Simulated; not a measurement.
## Molecular dynamics of TaNH3ClF4 (part 1 of 3)

TaNH3ClF4, computed with RKS PBE-D4/def2-SVP.

It belongs to a series of runs on one base structure; here: dynamics from the highest image of the converged band. Figures and captions count atoms from 1; the log counts them from 0 in places.

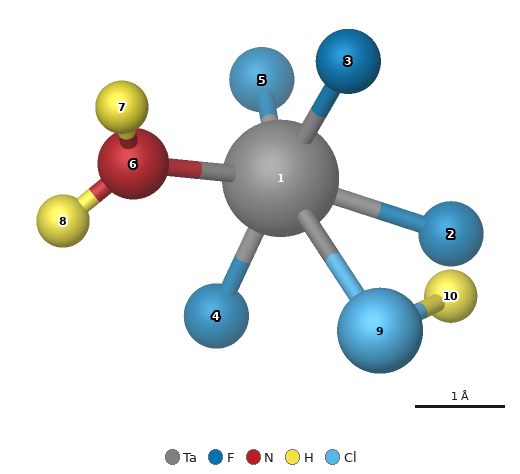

The structure as given in the input (ball-and-stick view, seen at a tilt; atoms are numbered from 1 in the order of the input). Sticks mark near contacts. Bond lengths as drawn: Cl–H 1.49 Å, Cl–Ta 2.66 Å, F–Ta 1.88 to 2.10 Å, H–N 1.03 Å and N–Ta 1.97 Å.

The input:
```yaml
crystal:
  periodic: [false, false, false]
  atoms:
    - { symbol: Ta, position_ang: [0.046356, -0.326528, 0.120256] }
    - { symbol: F, position_ang: [1.992975, 0.379763, 0.457465] }
    - { symbol: F, position_ang: [-0.31573, -0.182083, 1.975147] }
    - { symbol: F, position_ang: [0.546211, -0.827963, -1.637991] }
    - { symbol: F, position_ang: [-0.628419, 1.363531, -0.342601] }
    - { symbol: "N", position_ang: [-1.469702, -1.569378, -0.019672] }
    - { symbol: H, position_ang: [-2.061415, -1.855599, 0.768911] }
    - { symbol: H, position_ang: [-1.674287, -2.140727, -0.847984] }
    - { symbol: Cl, position_ang: [1.779858, -2.203681, 0.86912] }
    - { symbol: H, position_ang: [2.300655, -0.814132, 0.74535] }
basis:
  gaussian: { orbitals: def2-SVP }
hamiltonian:
  xc: pbe
  dispersion: d4
md:
  timestep: 0.5
  n_steps: 200
  ensemble: nve
  temperature: 300.0
  initial_velocities: maxwell_boltzmann
  seed: 5496
```

Run on 4 threads of Arm Neoverse V2, 24 GiB of memory available, shared host.

Command:
```bash
dft run input.yaml --threads 4 --pin off --max-ram 5120MiB --backend cpu --events-out ev --progress --plain --runs-dir out
```

What the program printed:
```
Engine: dft, aarch64-unknown-linux-gnu
Functional definition: PBE
  parameter kappa = 0.804
  parameter beta = 0.06672455060314922
  exchange = pbe_x(kappa = kappa, mu = beta*pi^2/3)
  correlation = pbe_c(beta = beta)
1437 factors; their error is unknown
mean field evaluation 1: about -26445.1222 eV, gradient 9.0e1 eV
mean field evaluation 2: about -26295.5854 eV, gradient 2.8e2 eV
mean field evaluation 4: about -26458.6326 eV, gradient 2.7e1 eV
mean field evaluation 8: about -26459.9039 eV, gradient 5.6e-1 eV
mean field evaluation 16: about -26459.8199 eV, gradient 8.8e-4 eV
mean field -26459.81989757 eV, -972.3804461257 hartree, gradient 3.5e-5 eV, S^2 0.000000; 0 other end points of the search recorded, 0 dependent functions left out
the calculation of the forces begins
reference -26459.81996570 eV, -972.3804486294 hartree; 38, 38 occupied and 97, 97 virtual orbitals, 1437 factors
md step     0: t =     0.00 fs  T =   300.0 K  F+E_penalty+E_count = -26460.04091845 eV  E_kin = 0.310224 eV  conserved = -26459.73069445 eV  (32 SCF iters)
these checks for a lower state are left out or cut short: starts, cluster_reference, orbital_swaps, neighbouring_geometries, increment
1437 factors; their error is unknown
mean field -26459.81766198 eV, -972.3803639691 hartree, gradient 1.3e-5 eV, S^2 0.000000; 0 other end points of the search recorded, 0 dependent functions left out
the calculation of the forces begins
reference -26459.81773012 eV, -972.3803664734 hartree; 38, 38 occupied and 97, 97 virtual orbitals, 1437 factors
md step     1: t =     0.50 fs  T =   297.8 K  F+E_penalty+E_count = -26460.03860670 eV  E_kin = 0.307988 eV  conserved = -26459.73061843 eV  (33 SCF iters, 3 dispersion substeps)
[... from here on the SCF iterations and repeated set-up lines of each step are left out, up to the last step ...]
md step     2: t =     1.00 fs  T =   292.1 K  F+E_penalty+E_count = -26460.03255116 eV  E_kin = 0.302074 eV  conserved = -26459.73047733 eV  (33 SCF iters, 3 dispersion substeps)
md step     3: t =     1.50 fs  T =   284.8 K  F+E_penalty+E_count = -26460.02487016 eV  E_kin = 0.294539 eV  conserved = -26459.73033143 eV  (33 SCF iters, 3 dispersion substeps)
md step     4: t =     2.00 fs  T =   278.1 K  F+E_penalty+E_count = -26460.01779346 eV  E_kin = 0.287557 eV  conserved = -26459.73023622 eV  (33 SCF iters, 3 dispersion substeps)
md step     5: t =     2.50 fs  T =   273.3 K  F+E_penalty+E_count = -26460.01279731 eV  E_kin = 0.282575 eV  conserved = -26459.73022254 eV  (33 SCF iters, 3 dispersion substeps)
md step     6: t =     3.00 fs  T =   270.6 K  F+E_penalty+E_count = -26460.01011242 eV  E_kin = 0.279823 eV  conserved = -26459.73028895 eV  (33 SCF iters, 3 dispersion substeps)
md step     7: t =     3.50 fs  T =   269.2 K  F+E_penalty+E_count = -26460.00873270 eV  E_kin = 0.278326 eV  conserved = -26459.73040628 eV  (34 SCF iters, 3 dispersion substeps)
md step     8: t =     4.00 fs  T =   267.2 K  F+E_penalty+E_count = -26460.00687012 eV  E_kin = 0.276342 eV  conserved = -26459.73052811 eV  (33 SCF iters, 3 dispersion substeps)
md step     9: t =     4.50 fs  T =   263.1 K  F+E_penalty+E_count = -26460.00268431 eV  E_kin = 0.272079 eV  conserved = -26459.73060491 eV  (33 SCF iters, 3 dispersion substeps)
md step    10: t =     5.00 fs  T =   255.7 K  F+E_penalty+E_count = -26459.99506021 eV  E_kin = 0.264461 eV  conserved = -26459.73059901 eV  (33 SCF iters, 3 dispersion substeps)
md step    11: t =     5.50 fs  T =   245.3 K  F+E_penalty+E_count = -26459.98418597 eV  E_kin = 0.253685 eV  conserved = -26459.73050079 eV  (33 SCF iters, 3 dispersion substeps)
md step    12: t =     6.00 fs  T =   233.4 K  F+E_penalty+E_count = -26459.97167518 eV  E_kin = 0.241334 eV  conserved = -26459.73034126 eV  (32 SCF iters, 3 dispersion substeps)
md step    13: t =     6.50 fs  T =   222.3 K  F+E_penalty+E_count = -26459.96005574 eV  E_kin = 0.229867 eV  conserved = -26459.73018858 eV  (33 SCF iters, 3 dispersion substeps)
md step    14: t =     7.00 fs  T =   214.3 K  F+E_penalty+E_count = -26459.95170707 eV  E_kin = 0.221589 eV  conserved = -26459.73011821 eV  (32 SCF iters, 3 dispersion substeps)
md step    15: t =     7.50 fs  T =   210.4 K  F+E_penalty+E_count = -26459.94771025 eV  E_kin = 0.217542 eV  conserved = -26459.73016861 eV  (32 SCF iters, 3 dispersion substeps)
md step    16: t =     8.00 fs  T =   209.8 K  F+E_penalty+E_count = -26459.94727415 eV  E_kin = 0.216960 eV  conserved = -26459.73031378 eV  (32 SCF iters, 3 dispersion substeps)
md step    17: t =     8.50 fs  T =   210.5 K  F+E_penalty+E_count = -26459.94813715 eV  E_kin = 0.217660 eV  conserved = -26459.73047723 eV  (33 SCF iters, 3 dispersion substeps)
md step    18: t =     9.00 fs  T =   210.0 K  F+E_penalty+E_count = -26459.94773386 eV  E_kin = 0.217156 eV  conserved = -26459.73057776 eV  (34 SCF iters, 3 dispersion substeps)
md step    19: t =     9.50 fs  T =   206.8 K  F+E_penalty+E_count = -26459.94444799 eV  E_kin = 0.213876 eV  conserved = -26459.73057151 eV  (34 SCF iters, 3 dispersion substeps)
md step    20: t =    10.00 fs  T =   201.0 K  F+E_penalty+E_count = -26459.93830275 eV  E_kin = 0.207833 eV  conserved = -26459.73046970 eV  (33 SCF iters, 3 dispersion substeps)
md step    21: t =    10.50 fs  T =   193.9 K  F+E_penalty+E_count = -26459.93082726 eV  E_kin = 0.200505 eV  conserved = -26459.73032192 eV  (34 SCF iters, 3 dispersion substeps)
md step    22: t =    11.00 fs  T =   187.7 K  F+E_penalty+E_count = -26459.92429246 eV  E_kin = 0.194100 eV  conserved = -26459.73019245 eV  (32 SCF iters, 3 dispersion substeps)
md step    23: t =    11.50 fs  T =   184.3 K  F+E_penalty+E_count = -26459.92071827 eV  E_kin = 0.190587 eV  conserved = -26459.73013096 eV  (33 SCF iters, 3 dispersion substeps)
md step    24: t =    12.00 fs  T =   184.6 K  F+E_penalty+E_count = -26459.92108490 eV  E_kin = 0.190928 eV  conserved = -26459.73015723 eV  (33 SCF iters, 3 dispersion substeps)
md step    25: t =    12.50 fs  T =   188.3 K  F+E_penalty+E_count = -26459.92501268 eV  E_kin = 0.194755 eV  conserved = -26459.73025745 eV  (33 SCF iters, 3 dispersion substeps)
md step    26: t =    13.00 fs  T =   194.0 K  F+E_penalty+E_count = -26459.93096773 eV  E_kin = 0.200575 eV  conserved = -26459.73039315 eV  (32 SCF iters, 3 dispersion substeps)
md step    27: t =    13.50 fs  T =   199.5 K  F+E_penalty+E_count = -26459.93686302 eV  E_kin = 0.206348 eV  conserved = -26459.73051537 eV  (32 SCF iters, 3 dispersion substeps)
md step    28: t =    14.00 fs  T =   203.3 K  F+E_penalty+E_count = -26459.94083584 eV  E_kin = 0.210258 eV  conserved = -26459.73057785 eV  (34 SCF iters, 3 dispersion substeps)
md step    29: t =    14.50 fs  T =   204.5 K  F+E_penalty+E_count = -26459.94197424 eV  E_kin = 0.211422 eV  conserved = -26459.73055176 eV  (34 SCF iters, 3 dispersion substeps)
md step    30: t =    15.00 fs  T =   203.4 K  F+E_penalty+E_count = -26459.94075951 eV  E_kin = 0.210321 eV  conserved = -26459.73043896 eV  (34 SCF iters, 3 dispersion substeps)
md step    31: t =    15.50 fs  T =   201.8 K  F+E_penalty+E_count = -26459.93900900 eV  E_kin = 0.208728 eV  conserved = -26459.73028121 eV  (34 SCF iters, 3 dispersion substeps)
md step    32: t =    16.00 fs  T =   202.2 K  F+E_penalty+E_count = -26459.93920396 eV  E_kin = 0.209053 eV  conserved = -26459.73015081 eV  (33 SCF iters, 3 dispersion substeps)
md step    33: t =    16.50 fs  T =   206.2 K  F+E_penalty+E_count = -26459.94337095 eV  E_kin = 0.213255 eV  conserved = -26459.73011589 eV  (33 SCF iters, 3 dispersion substeps)
md step    34: t =    17.00 fs  T =   214.5 K  F+E_penalty+E_count = -26459.95203786 eV  E_kin = 0.221836 eV  conserved = -26459.73020154 eV  (33 SCF iters, 3 dispersion substeps)
md step    35: t =    17.50 fs  T =   225.8 K  F+E_penalty+E_count = -26459.96387319 eV  E_kin = 0.233504 eV  conserved = -26459.73036907 eV  (33 SCF iters, 3 dispersion substeps)
md step    36: t =    18.00 fs  T =   237.6 K  F+E_penalty+E_count = -26459.97628120 eV  E_kin = 0.245743 eV  conserved = -26459.73053857 eV  (34 SCF iters, 3 dispersion substeps)
md step    37: t =    18.50 fs  T =   247.6 K  F+E_penalty+E_count = -26459.98662215 eV  E_kin = 0.255987 eV  conserved = -26459.73063504 eV  (33 SCF iters, 3 dispersion substeps)
md step    38: t =    19.00 fs  T =   254.1 K  F+E_penalty+E_count = -26459.99336977 eV  E_kin = 0.262744 eV  conserved = -26459.73062573 eV  (33 SCF iters, 3 dispersion substeps)
md step    39: t =    19.50 fs  T =   257.3 K  F+E_penalty+E_count = -26459.99663281 eV  E_kin = 0.266104 eV  conserved = -26459.73052929 eV  (34 SCF iters, 3 dispersion substeps)
md step    40: t =    20.00 fs  T =   258.7 K  F+E_penalty+E_count = -26459.99788392 eV  E_kin = 0.267484 eV  conserved = -26459.73039979 eV  (35 SCF iters, 3 dispersion substeps)
md step    41: t =    20.50 fs  T =   260.0 K  F+E_penalty+E_count = -26459.99913376 eV  E_kin = 0.268836 eV  conserved = -26459.73029731 eV  (34 SCF iters, 3 dispersion substeps)
md step    42: t =    21.00 fs  T =   262.8 K  F+E_penalty+E_count = -26460.00199106 eV  E_kin = 0.271728 eV  conserved = -26459.73026316 eV  (33 SCF iters, 3 dispersion substeps)
md step    43: t =    21.50 fs  T =   267.6 K  F+E_penalty+E_count = -26460.00701257 eV  E_kin = 0.276707 eV  conserved = -26459.73030527 eV  (34 SCF iters, 3 dispersion substeps)
md step    44: t =    22.00 fs  T =   273.8 K  F+E_penalty+E_count = -26460.01356590 eV  E_kin = 0.283165 eV  conserved = -26459.73040065 eV  (33 SCF iters, 3 dispersion substeps)
md step    45: t =    22.50 fs  T =   280.1 K  F+E_penalty+E_count = -26460.02018189 eV  E_kin = 0.289674 eV  conserved = -26459.73050779 eV  (34 SCF iters, 3 dispersion substeps)
md step    46: t =    23.00 fs  T =   284.9 K  F+E_penalty+E_count = -26460.02520680 eV  E_kin = 0.294624 eV  conserved = -26459.73058234 eV  (33 SCF iters, 3 dispersion substeps)
md step    47: t =    23.50 fs  T =   287.1 K  F+E_penalty+E_count = -26460.02751154 eV  E_kin = 0.296923 eV  conserved = -26459.73058899 eV  (33 SCF iters, 3 dispersion substeps)
md step    48: t =    24.00 fs  T =   286.8 K  F+E_penalty+E_count = -26460.02704277 eV  E_kin = 0.296528 eV  conserved = -26459.73051485 eV  (33 SCF iters, 3 dispersion substeps)
md step    49: t =    24.50 fs  T =   284.9 K  F+E_penalty+E_count = -26460.02501291 eV  E_kin = 0.294634 eV  conserved = -26459.73037938 eV  (33 SCF iters, 3 dispersion substeps)
md step    50: t =    25.00 fs  T =   283.7 K  F+E_penalty+E_count = -26460.02356858 eV  E_kin = 0.293331 eV  conserved = -26459.73023778 eV  (34 SCF iters, 3 dispersion substeps)
md step    51: t =    25.50 fs  T =   285.0 K  F+E_penalty+E_count = -26460.02491711 eV  E_kin = 0.294754 eV  conserved = -26459.73016349 eV  (34 SCF iters, 3 dispersion substeps)
md step    52: t =    26.00 fs  T =   290.1 K  F+E_penalty+E_count = -26460.03019989 eV  E_kin = 0.299990 eV  conserved = -26459.73020997 eV  (33 SCF iters, 3 dispersion substeps)
md step    53: t =    26.50 fs  T =   298.2 K  F+E_penalty+E_count = -26460.03869385 eV  E_kin = 0.308320 eV  conserved = -26459.73037354 eV  (32 SCF iters, 3 dispersion substeps)
md step    54: t =    27.00 fs  T =   306.8 K  F+E_penalty+E_count = -26460.04788938 eV  E_kin = 0.317303 eV  conserved = -26459.73058601 eV  (32 SCF iters, 3 dispersion substeps)
md step    55: t =    27.50 fs  T =   313.1 K  F+E_penalty+E_count = -26460.05453523 eV  E_kin = 0.323786 eV  conserved = -26459.73074893 eV  (32 SCF iters, 3 dispersion substeps)
md step    56: t =    28.00 fs  T =   314.6 K  F+E_penalty+E_count = -26460.05614694 eV  E_kin = 0.325363 eV  conserved = -26459.73078380 eV  (32 SCF iters, 3 dispersion substeps)
md step    57: t =    28.50 fs  T =   310.9 K  F+E_penalty+E_count = -26460.05221086 eV  E_kin = 0.321541 eV  conserved = -26459.73067010 eV  (32 SCF iters, 3 dispersion substeps)
md step    58: t =    29.00 fs  T =   303.7 K  F+E_penalty+E_count = -26460.04449849 eV  E_kin = 0.314044 eV  conserved = -26459.73045457 eV  (33 SCF iters, 3 dispersion substeps)
md step    59: t =    29.50 fs  T =   296.0 K  F+E_penalty+E_count = -26460.03635120 eV  E_kin = 0.306122 eV  conserved = -26459.73022899 eV  (33 SCF iters, 3 dispersion substeps)
md step    60: t =    30.00 fs  T =   291.2 K  F+E_penalty+E_count = -26460.03126433 eV  E_kin = 0.301174 eV  conserved = -26459.73008991 eV  (33 SCF iters, 3 dispersion substeps)
md step    61: t =    30.50 fs  T =   291.4 K  F+E_penalty+E_count = -26460.03140230 eV  E_kin = 0.301308 eV  conserved = -26459.73009448 eV  (33 SCF iters, 3 dispersion substeps)
md step    62: t =    31.00 fs  T =   296.4 K  F+E_penalty+E_count = -26460.03671680 eV  E_kin = 0.306481 eV  conserved = -26459.73023586 eV  (34 SCF iters, 3 dispersion substeps)
md step    63: t =    31.50 fs  T =   304.2 K  F+E_penalty+E_count = -26460.04504257 eV  E_kin = 0.314591 eV  conserved = -26459.73045110 eV  (33 SCF iters, 3 dispersion substeps)
md step    64: t =    32.00 fs  T =   311.8 K  F+E_penalty+E_count = -26460.05305919 eV  E_kin = 0.322406 eV  conserved = -26459.73065348 eV  (33 SCF iters, 3 dispersion substeps)
md step    65: t =    32.50 fs  T =   316.1 K  F+E_penalty+E_count = -26460.05763174 eV  E_kin = 0.326863 eV  conserved = -26459.73076904 eV  (33 SCF iters, 3 dispersion substeps)
md step    66: t =    33.00 fs  T =   315.5 K  F+E_penalty+E_count = -26460.05697593 eV  E_kin = 0.326217 eV  conserved = -26459.73075881 eV  (33 SCF iters, 3 dispersion substeps)
md step    67: t =    33.50 fs  T =   310.1 K  F+E_penalty+E_count = -26460.05127842 eV  E_kin = 0.320651 eV  conserved = -26459.73062703 eV  (33 SCF iters, 3 dispersion substeps)
md step    68: t =    34.00 fs  T =   301.9 K  F+E_penalty+E_count = -26460.04262376 eV  E_kin = 0.312202 eV  conserved = -26459.73042148 eV  (33 SCF iters, 3 dispersion substeps)
md step    69: t =    34.50 fs  T =   294.0 K  F+E_penalty+E_count = -26460.03424027 eV  E_kin = 0.304021 eV  conserved = -26459.73021972 eV  (34 SCF iters, 3 dispersion substeps)
md step    70: t =    35.00 fs  T =   289.3 K  F+E_penalty+E_count = -26460.02927326 eV  E_kin = 0.299169 eV  conserved = -26459.73010403 eV  (33 SCF iters, 3 dispersion substeps)
md step    71: t =    35.50 fs  T =   289.5 K  F+E_penalty+E_count = -26460.02951469 eV  E_kin = 0.299393 eV  conserved = -26459.73012187 eV  (33 SCF iters, 3 dispersion substeps)
md step    72: t =    36.00 fs  T =   294.4 K  F+E_penalty+E_count = -26460.03467281 eV  E_kin = 0.304412 eV  conserved = -26459.73026118 eV  (33 SCF iters, 3 dispersion substeps)
md step    73: t =    36.50 fs  T =   301.8 K  F+E_penalty+E_count = -26460.04256476 eV  E_kin = 0.312109 eV  conserved = -26459.73045544 eV  (33 SCF iters, 3 dispersion substeps)
md step    74: t =    37.00 fs  T =   309.0 K  F+E_penalty+E_count = -26460.05013771 eV  E_kin = 0.319517 eV  conserved = -26459.73062086 eV  (34 SCF iters, 3 dispersion substeps)
md step    75: t =    37.50 fs  T =   313.4 K  F+E_penalty+E_count = -26460.05476780 eV  E_kin = 0.324070 eV  conserved = -26459.73069740 eV  (33 SCF iters, 3 dispersion substeps)
md step    76: t =    38.00 fs  T =   313.8 K  F+E_penalty+E_count = -26460.05521058 eV  E_kin = 0.324541 eV  conserved = -26459.73067004 eV  (33 SCF iters, 3 dispersion substeps)
md step    77: t =    38.50 fs  T =   310.7 K  F+E_penalty+E_count = -26460.05186238 eV  E_kin = 0.321298 eV  conserved = -26459.73056416 eV  (33 SCF iters, 3 dispersion substeps)
md step    78: t =    39.00 fs  T =   305.5 K  F+E_penalty+E_count = -26460.04638468 eV  E_kin = 0.315959 eV  conserved = -26459.73042519 eV  (33 SCF iters, 3 dispersion substeps)
md step    79: t =    39.50 fs  T =   300.5 K  F+E_penalty+E_count = -26460.04098935 eV  E_kin = 0.310690 eV  conserved = -26459.73029952 eV  (33 SCF iters, 3 dispersion substeps)
md step    80: t =    40.00 fs  T =   297.3 K  F+E_penalty+E_count = -26460.03769015 eV  E_kin = 0.307466 eV  conserved = -26459.73022369 eV  (34 SCF iters, 3 dispersion substeps)
md step    81: t =    40.50 fs  T =   297.3 K  F+E_penalty+E_count = -26460.03769477 eV  E_kin = 0.307471 eV  conserved = -26459.73022338 eV  (33 SCF iters, 3 dispersion substeps)
md step    82: t =    41.00 fs  T =   300.5 K  F+E_penalty+E_count = -26460.04100206 eV  E_kin = 0.310697 eV  conserved = -26459.73030532 eV  (33 SCF iters, 3 dispersion substeps)
md step    83: t =    41.50 fs  T =   305.5 K  F+E_penalty+E_count = -26460.04632113 eV  E_kin = 0.315875 eV  conserved = -26459.73044605 eV  (34 SCF iters, 3 dispersion substeps)
md step    84: t =    42.00 fs  T =   310.3 K  F+E_penalty+E_count = -26460.05146939 eV  E_kin = 0.320880 eV  conserved = -26459.73058925 eV  (33 SCF iters, 3 dispersion substeps)
md step    85: t =    42.50 fs  T =   312.9 K  F+E_penalty+E_count = -26460.05425172 eV  E_kin = 0.323584 eV  conserved = -26459.73066775 eV  (33 SCF iters, 3 dispersion substeps)
md step    86: t =    43.00 fs  T =   312.2 K  F+E_penalty+E_count = -26460.05347833 eV  E_kin = 0.322838 eV  conserved = -26459.73064083 eV  (33 SCF iters, 3 dispersion substeps)
```

Cost: the PBE-D4/def2-SVP dynamics run behind this (10 atoms in its input) took 5.4 min on 4 threads of Arm Neoverse V2. The machine was shared with other jobs. The program was a development build.
